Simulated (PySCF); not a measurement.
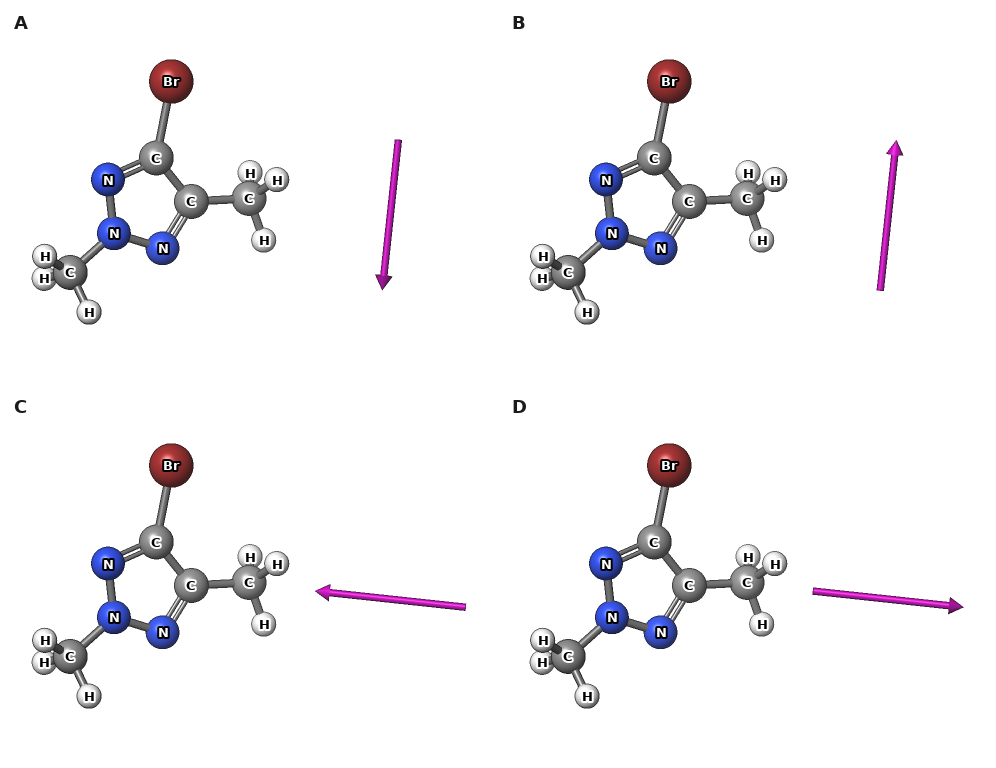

The same molecule four times, each with an arrow. Computed geometry: GFN2-xTB optimisation. No frequency run is at hand to confirm it as a minimum. Method: PBE0/def2-SVPD, gas phase (PySCF 2.14.0).

### Which arrow points along the dipole moment, from the negative to the positive end?

A. The dipole moment is 1.71 D.

The geometry is semi-empirical. Around Br such bond lengths and angles can be off by a tenth of an ångström or more and by several degrees, and values that hang on the shape move with them.

The TDDFT PBE0/def2-SVPD run behind this (14 atoms in its input) needed 3.3 min of wall time on one thread (processor not recorded).
